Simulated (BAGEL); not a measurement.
# B2SiH5F (SMILES B[SiH2]BF) at HF/cc-pVDZ (density fitting with qzvpp-jkfit)

What is the electronic atomisation energy of B2SiH5F at HF/cc-pVDZ (density fitting with qzvpp-jkfit)? 

The calculation is run with BAGEL 1.2.2.

16 further runs of the same task are left out: 16 set aside as unsound or not needed.

## 1. The system as given

The species is B2SiH5F (9 atoms), meant as a singlet with charge 0. As SMILES, `B[SiH2]BF`. The coordinates come from a GFN2-xTB relaxation. This is one conformer, not always the lowest.

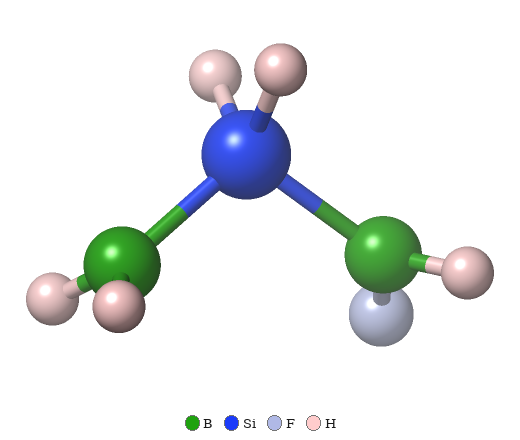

Viewed from a chosen angle; boron green, silicon blue, fluorine light blue, hydrogen pink.

## 2. A single-point energy at HF/cc-pVDZ (density fitting with qzvpp-jkfit)

hf.json

```json
{ "bagel" : [

{
  "title" : "molecule",
  "basis" : "cc-pvdz.json",
  "df_basis" : "qzvpp-jkfit",
  "angstrom" : "true",
  "geometry" : [
    { "atom" : "B", "xyz" : [   -0.964080,    1.319810,    0.009850 ] },
    { "atom" : "Si", "xyz" : [    0.695180,    0.310200,   -0.193090 ] },
    { "atom" : "B", "xyz" : [    0.220770,   -1.565380,    0.246580 ] },
    { "atom" : "F", "xyz" : [   -0.490240,   -2.270120,   -0.610130 ] },
    { "atom" : "H", "xyz" : [   -1.332200,    1.683980,    1.060410 ] },
    { "atom" : "H", "xyz" : [   -1.680900,    1.508430,   -0.894960 ] },
    { "atom" : "H", "xyz" : [    1.294080,    0.379250,   -1.542630 ] },
    { "atom" : "H", "xyz" : [    1.807010,    0.763830,    0.667760 ] },
    { "atom" : "H", "xyz" : [    0.450370,   -2.130000,    1.256210 ] }
  ]
},
{ "title" : "hf", "charge" : 0 },
{ "title" : "print", "file" : "orbitals.molden", "orbitals" : "true" }

]}
```

The basis set cc-pVDZ is read from a file made from the Basis Set Exchange's data (not shown).

On the command line:

```sh
$ BAGEL_NUM_THREADS=1 BAGEL hf.json > hf.out
```

Output:

```text
* using 1 threads per process

  ===============================================================
  ===============================================================

  *** Geometry ***

  { "atom" : "B", "xyz" : [     -1.821847,      2.494079,      0.018614 ] },
  { "atom" : "Si", "xyz" : [      1.313700,      0.586193,     -0.364887 ] },
  { "atom" : "B", "xyz" : [      0.417195,     -2.958139,      0.465969 ] },
  { "atom" : "F", "xyz" : [     -0.926419,     -4.289905,     -1.152979 ] },
  { "atom" : "H", "xyz" : [     -2.517493,      3.182261,      2.003884 ] },
  { "atom" : "H", "xyz" : [     -3.176441,      2.850520,     -1.691229 ] },
  { "atom" : "H", "xyz" : [      2.445457,      0.716679,     -2.915148 ] },
  { "atom" : "H", "xyz" : [      3.414754,      1.443430,      1.261884 ] },
  { "atom" : "H", "xyz" : [      0.851076,     -4.025117,      2.373893 ] },

  Number of auxiliary basis functions:      445

  Since a DF basis is specified, we compute 2- and 3-index integrals:
    o Being stored without compression. Storage requirement is 0.026 GB

  Number of basis functions:       85
  Number of electrons      :       38

    * METHOD: MOLECULE                             0.19

  *** RHF ***

  === Nuclear Repulsion ===
   129.0067475145

      * DIIS with orbital gradients will be used.

  === RHF iteration (cc-pvdz.json) ===
      0       -440.49348519          0.01248049           0.06
      1       -440.60414118          0.00714732           0.06
      2       -440.64012554          0.00174419           0.06
      3       -440.64308034          0.00037037           0.06
      4       -440.64321112          0.00012690           0.06
      5       -440.64323210          0.00002660           0.06
      6       -440.64323299          0.00000722           0.06
      7       -440.64323307          0.00000318           0.06
      8       -440.64323309          0.00000134           0.06
      9       -440.64323309          0.00000031           0.06
     10       -440.64323309          0.00000008           0.06
     11       -440.64323309          0.00000003           0.06
     12       -440.64323309          0.00000001           0.06
    * SCF iteration converged.

    * Permanent dipole moment:
           (   -0.010058,    -0.253188,    -0.240935) a.u.

    * METHOD: HF                                   0.94

    * METHOD: PRINT                                0.01

  ===============================================================
```

Run time: 1.3 s. Hardware: 1 thread of Arm Neoverse V2, shared host; peak memory 0.11 GiB.

## 3. The B atom

input.json

```json
{ "bagel": [

{
  "title": "molecule",
  "basis": "cc-pvdz.json",
  "df_basis": "qzvpp-jkfit",
  "angstrom": true,
  "geometry": [
    { "atom": "B", "xyz": [       0.000000,       0.000000,       0.000000 ] }
  ]
},

{ "title": "uhf", "nopen": 1 },

{ "title": "print", "file": "orbitals.molden", "orbitals": true }

]}
```

The basis set cc-pVDZ is read from a file made from the Basis Set Exchange's data (not shown).

Run the same way, it converges to -24.52996 Eh (log not shown).

## 4. The F atom, same level

calc.json

```json
{ "bagel": [

{
  "title": "molecule",
  "basis": "cc-pvdz.json",
  "df_basis": "qzvpp-jkfit",
  "angstrom": true,
  "geometry": [
    { "atom": "F", "xyz": [    0.000000,    0.000000,    0.000000 ] }
  ]
},
{
  "title": "uhf",
  "nopen": 1
},
{
  "title": "print",
  "file": "orbitals.molden",
  "orbitals": true
}

]}
```

The basis set cc-pVDZ is read from a file made from the Basis Set Exchange's data (not shown).

Run the same way, it converges to -99.37523 Eh (log not shown).

## 5. The H atom at the same level

job.json

```json
{ "bagel" : [

{
  "title" : "molecule",
  "basis" : "cc-pvdz.json",
  "df_basis" : "qzvpp-jkfit",
  "angstrom" : true,
  "geometry" : [
    { "atom" : "H", "xyz" : [    0.000000,    0.000000,    0.000000 ] }
  ]
},
{
  "title" : "uhf",
  "nopen" : 1
},
{
  "title" : "print",
  "file" : "orbitals.molden",
  "orbitals" : true
}

]}
```

The basis set cc-pVDZ is read from a file made from the Basis Set Exchange's data (not shown).

Run the same way, it converges to -0.49928 Eh (log not shown).

## 6. The Si atom at the same level

hf.json

```json
{ "bagel": [

{
  "title": "molecule",
  "basis": "cc-pvdz.json",
  "df_basis": "qzvpp-jkfit",
  "angstrom": "true",
  "geometry": [
    { "atom": "Si", "xyz": [       0.000000,       0.000000,       0.000000 ] }
  ]
},

{ "title": "uhf", "nopen": 2 },

{ "title": "print", "file": "orbitals.molden", "orbitals": "true" }

]}
```

The basis set cc-pVDZ is read from a file made from the Basis Set Exchange's data (not shown).

Run the same way, it converges to -288.85008 Eh (log not shown).

## 7. What came out

Level: HF/cc-pVDZ (density fitting with qzvpp-jkfit).

| quantity | value |
| --- | --- |
| molecule: total energy | -440.64323 Eh |
| molecule: dipole moment | 0.89 D |
| molecule: HOMO energy | -10.93 eV |
| molecule: LUMO energy | 0.90 eV |
| molecule: HOMO–LUMO gap | 11.83 eV |
| B atom: total energy | -24.52996 Eh |
| B atom: dipole moment | 0.00 D |
| B atom: ⟨S²⟩ | 0.757 |
| F atom: total energy | -99.37523 Eh |
| F atom: dipole moment | 0.00 D |
| F atom: ⟨S²⟩ | 0.752 |
| H atom: total energy | -0.49928 Eh |
| H atom: dipole moment | 0.00 D |
| H atom: ⟨S²⟩ | 0.750 |
| Si atom: total energy | -288.85008 Eh |
| Si atom: dipole moment | 0.00 D |
| Si atom: ⟨S²⟩ | 2.011 |
| electronic atomisation energy | 23.446 eV |

Taking the molecule apart into free atoms costs 23.45 eV (2262 kJ/mol), before zero-point energy and without spin-orbit coupling. Hartree–Fock lacks the correlation of the bonding pairs, which as a rule makes this value much too low; in minimal bases other errors can mask that.
